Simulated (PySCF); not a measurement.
**One shape, several levels: C5H12S (ethyl propyl sulfide)**

We compute a comparison of 6 runs (BHLYP/6-31G*, CAM-B3LYP/6-31G*, M06-2X/6-31G*, M06-L/6-31G*, PBE0/6-31G*, SCS-MP2/6-31G*) of C5H12S (ethyl propyl sulfide). 

Program for the calculation: PySCF 2.14.0.

1 further run of the same task is left out (set aside as unsound or not needed).

## (1) The structure to begin with

C5H12S has 18 atoms, charge 0, and is taken as a singlet. SMILES: `CCCSCC`. The coordinates come from a GFN2-xTB relaxation. This is one conformer, not always the lowest.

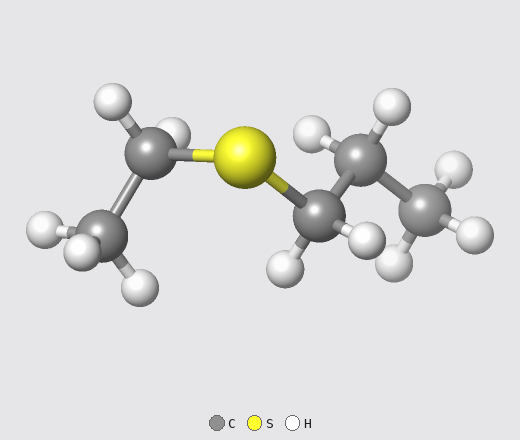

The structure, seen from a chosen angle (carbon grey, sulfur yellow, hydrogen white).

## (2) A single-point energy at BHLYP/6-31G(d) (spherical functions) (run 1)

File input.py:

```python
from pyscf import gto, dft

system = gto.M(
    atom=[
    ('C', (-1.621480, 2.222970, 0.372960)),
    ('C', (-0.690530, 1.149290, 0.923730)),
    ('C', (0.492020, 0.919540, -0.004120)),
    ('S', (1.670280, -0.311180, 0.648360)),
    ('C', (0.828650, -1.874620, 0.217350)),
    ('C', (1.001940, -2.246710, -1.242750)),
    ('H', (-1.091550, 3.166860, 0.264620)),
    ('H', (-2.007480, 1.932440, -0.602280)),
    ('H', (-2.462910, 2.375260, 1.044500)),
    ('H', (-0.317170, 1.449250, 1.904740)),
    ('H', (-1.247390, 0.217950, 1.050900)),
    ('H', (0.169150, 0.587130, -0.990500)),
    ('H', (1.074960, 1.833450, -0.115230)),
    ('H', (-0.221860, -1.772470, 0.486150)),
    ('H', (1.287300, -2.621550, 0.863470)),
    ('H', (0.555970, -1.497400, -1.893480)),
    ('H', (0.521460, -3.202730, -1.442450)),
    ('H', (2.058630, -2.327490, -1.485970)),
],
    basis='6-31g*',
    max_memory=1860,
    spin=0,
    verbose=4,
)

mf = dft.RKS(system)
mf.xc = 'bhandhlyp'
mf.conv_tol = 1e-10
mf.grids.level = 5
mf.kernel()
if not mf.converged:
    mf = mf.newton().run(mf.mo_coeff, mf.mo_occ)

etot = mf.e_tot
print('Final energy', etot)
```

Launch:

```sh
$ OMP_NUM_THREADS=1 python input.py
```

What it wrote:

```text
PySCF version 2.14.0

[... 86 lines left out ...]
converged SCF energy = -595.793388000658
Final energy -595.7933880006584
```

Run time: 47 s. Hardware: 1 thread of Intel Xeon at 2.70GHz, shared host; peak memory 0.63 GiB.

## (3) The energy at CAM-B3LYP/6-31G(d) (spherical functions) (run 2)

File geometry.xyz:

```xyz
18
C5H12S
C     -1.621480     2.222970     0.372960
C     -0.690530     1.149290     0.923730
C      0.492020     0.919540    -0.004120
S      1.670280    -0.311180     0.648360
C      0.828650    -1.874620     0.217350
C      1.001940    -2.246710    -1.242750
H     -1.091550     3.166860     0.264620
H     -2.007480     1.932440    -0.602280
H     -2.462910     2.375260     1.044500
H     -0.317170     1.449250     1.904740
H     -1.247390     0.217950     1.050900
H      0.169150     0.587130    -0.990500
H      1.074960     1.833450    -0.115230
H     -0.221860    -1.772470     0.486150
H      1.287300    -2.621550     0.863470
H      0.555970    -1.497400    -1.893480
H      0.521460    -3.202730    -1.442450
H      2.058630    -2.327490    -1.485970
```

File run.py:

```python
# ethyl propyl sulfide
from pyscf import gto, dft

molecule = gto.M(
    atom='geometry.xyz',
    verbose=4,
    max_memory=1860,
    basis='6-31g*',
)

calc0 = dft.RKS(molecule, xc='cam-b3lyp')
calc0.conv_tol = 1e-10
calc0.grids.level = 5
calc0.kernel()
if not calc0.converged:
    calc0 = calc0.newton().run(calc0.mo_coeff, calc0.mo_occ)

e_tot = calc0.e_tot
print('E(%s) = %.9f' % ('CAM-B3LYP', e_tot))
```

Launch:

```sh
$ OMP_NUM_THREADS=1 python run.py
```

What it wrote:

```text
PySCF version 2.14.0

[... 86 lines left out ...]
converged SCF energy = -595.808180302801
E(CAM-B3LYP) = -595.808180303
```

Wall time 92 s (1 thread of Intel Xeon at 2.70GHz, shared host); peak memory 0.63 GiB.

Run 3 isn't shown in full; the table further down has it.

## (4) A single-point energy at M06-L/6-31G(d) (spherical functions) (run 4)

File run.py:

```python
# ethyl propyl sulfide
from pyscf import gto, dft

molecule = gto.M(
    atom='''
C       -1.621480       2.222970       0.372960
C       -0.690530       1.149290       0.923730
C        0.492020       0.919540      -0.004120
S        1.670280      -0.311180       0.648360
C        0.828650      -1.874620       0.217350
C        1.001940      -2.246710      -1.242750
H       -1.091550       3.166860       0.264620
H       -2.007480       1.932440      -0.602280
H       -2.462910       2.375260       1.044500
H       -0.317170       1.449250       1.904740
H       -1.247390       0.217950       1.050900
H        0.169150       0.587130      -0.990500
H        1.074960       1.833450      -0.115230
H       -0.221860      -1.772470       0.486150
H        1.287300      -2.621550       0.863470
H        0.555970      -1.497400      -1.893480
H        0.521460      -3.202730      -1.442450
H        2.058630      -2.327490      -1.485970
''',
    basis='6-31g*',
    max_memory=1860,
    verbose=3,
)

mf = dft.RKS(molecule, xc='m06-l')
mf.conv_tol = 1e-10
mf.grids.level = 5
mf.kernel()
if not mf.converged:
    mf = mf.newton().run(mf.mo_coeff, mf.mo_occ)

e_tot = mf.e_tot
print(f'total energy: {e_tot:.8f} hartree')
```

Launch:

```sh
$ OMP_NUM_THREADS=1 python run.py
```

What it wrote:

```text
converged SCF energy = -595.885714560405
total energy: -595.88571456 hartree
```

Wall time 1.8 min (1 thread of Intel Xeon at 2.70GHz, shared host); peak memory 0.69 GiB.

Run 5 isn't shown in full; the table further down has it.

## (5) A single-point energy at SCS-MP2/6-31G(d) (spherical functions) (run 6)

File run.py:

```python
from pyscf import gto, mp

molecule = gto.M(
    atom='''
C     -3.064153     4.200804     0.704792
C     -1.304913     2.171843     1.745597
C      0.929783     1.737679    -0.007786
S      3.156372    -0.588045     1.225223
C      1.565922    -3.542518     0.410732
C      1.893392    -4.245667    -2.348457
H     -2.062731     5.984498     0.500059
H     -3.793587     3.651782    -1.138144
H     -4.654225     4.488591     1.973819
H     -0.599364     2.738686     3.599437
H     -2.357225     0.411866     1.985913
H      0.319647     1.109515    -1.871774
H      2.031380     3.464718    -0.217753
H     -0.419255    -3.349483     0.918690
H      2.432644    -4.954012     1.631722
H      1.050631    -2.829676    -3.578159
H      0.985417    -6.052283    -2.725835
H      3.890247    -4.398319    -2.808076
''',
    basis='6-31g*',
    max_memory=1860,
    charge=0,
    spin=0,
    verbose=4,
    unit='bohr',
)

myscf = molecule.RHF()
myscf.conv_tol = 1e-10
myscf.kernel()
if not myscf.converged:
    myscf = myscf.newton().run(myscf.mo_coeff, myscf.mo_occ)

pt = mp.MP2(myscf, frozen=10).run()
energy = myscf.e_tot + 1.2 * pt.e_corr_os + pt.e_corr_ss / 3
print('E(%s) = %.9f' % ('SCS-MP2', energy))
```

Launch:

```sh
$ OMP_NUM_THREADS=1 python run.py
```

What it wrote:

```text
PySCF version 2.14.0

[... 72 lines left out ...]
converged SCF energy = -593.835172701187
[... 1 line left out ...]
******** <class 'pyscf.mp.mp2.RMP2'> ********
nocc = 19, nmo = 102
frozen orbitals 10
E(RMP2) = -594.610695942465  E_corr = -0.775523241277824
E(SCS-RMP2) = -594.60665550168  E_corr = -0.771482800492501
E_corr(same-spin) = -0.183628948893333
E_corr(oppo-spin) = -0.591894292384491
E(SCS-MP2) = -594.606655502
```

Wall time 5.7 s (1 thread of Intel Xeon at 2.70GHz, shared host); peak memory 0.36 GiB.

## (6) The series

| run | level | integration grid | frozen core orbitals | energy (Eh) | dipole moment (D) of the reference | HOMO energy (eV) | LUMO energy (eV) | wall time |
| --- | --- | --- | --- | --- | --- | --- | --- | --- |
| 1 | BHLYP/6-31G* (spherical functions) | 5 | – | -595.793388 | 1.81 | -7.14 | 2.70 | 47 s |
| 2 | CAM-B3LYP/6-31G* (spherical functions) | 5 | – | -595.808180 | 1.80 | -7.35 | 2.79 | 92 s |
| 3 | M06-2X/6-31G* (spherical functions) | 5 | – | -595.796110 | 1.79 | -7.23 | 2.46 | 78 s |
| 4 | M06-L/6-31G* (spherical functions) | 5 | – | -595.885715 | 1.75 | -5.08 | 0.87 | 1.8 min |
| 5 | PBE0/6-31G* (spherical functions) | 5 | – | -595.542855 | 1.84 | -6.03 | 1.60 | 57 s |
| 6 | SCS-MP2/6-31G* (spherical functions) | – | 10 | -594.606656 | 1.88 | -8.93 | 5.39 | 5.7 s |

## (7) What came out

| quantity | value |
| --- | --- |
| run 6: total energy | -594.60666 Eh |
| run 6: dipole moment (Hartree–Fock density) | 1.88 D |
| run 6: HOMO energy (Hartree–Fock orbitals) | -8.93 eV |
| run 6: LUMO energy (Hartree–Fock orbitals) | 5.39 eV |
| run 6: HOMO–LUMO gap (Hartree–Fock orbitals) | 14.33 eV |
| run 6: correlation energy (10 core orbitals frozen) | -771.5 mEh |

In words: Over runs 1, 2, 3, 4, 5 the dipole moment (its size) runs from 1.75 D (M06-L/6-31G*) to 1.84 D (PBE0/6-31G*). Over runs 1, 2, 3, 4, 5 the HOMO–LUMO gap runs from 5.95 eV (M06-L/6-31G*) to 10.14 eV (CAM-B3LYP/6-31G*). Totals of different functionals can't be ranked against each other. All runs together took 6.4 min, the longest 1.8 min.
